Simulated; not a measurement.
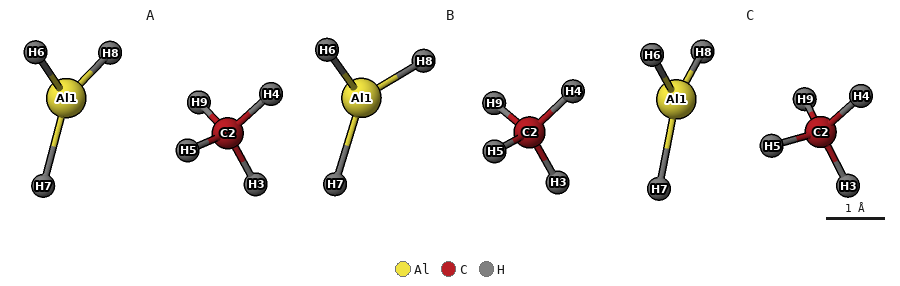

3 geometries from one relaxation of CH₇Al, in shuffled order. The picture is a ball-and-stick view, seen at a tilt.

The run was meant to prepare an end point of a later path (reaction) calculation, from a guessed geometry; whether the relaxed structure still is that end point isn't judged here.

These are results of RKS r2SCAN/def2-SVP, not measurements. (no spin polarisation; force threshold 0.03 eV/Å; at most 50 steps)

> Put them in the order of the run, from the start to the converged end.

B, A, C. They are steps 0, 3, 9, at +17.8 kJ/mol, +5.78 kJ/mol relative to the last. The largest move after the best rigid fit is that of H8, 0.49 Å. Largest moves by element: H 0.49 Å, Al 0.27 Å, C 0.16 Å. Some distances before and after: Al1–C2 3.164 → 2.743 Å, Al1–H9 2.327 → 2.232 Å, Al1–H8 1.568 → 1.593 Å, C2–H9 1.113 → 1.107 Å. Over 8 accepted moves (9 points after the start) the energy falls by 17.8 kJ/mol. The largest force component goes from 0.44 to 0.016 eV/Å. The line search rejected the trial step at point 8 of the run, counted from 0.

Time and hardware: the r2SCAN/def2-SVP relaxation behind this (9 atoms in its input) took 27 s (wall time) on one thread of Arm Neoverse V1, with a peak memory of 0.12 GiB. The host was shared, so the time is rough. The program was a development build.
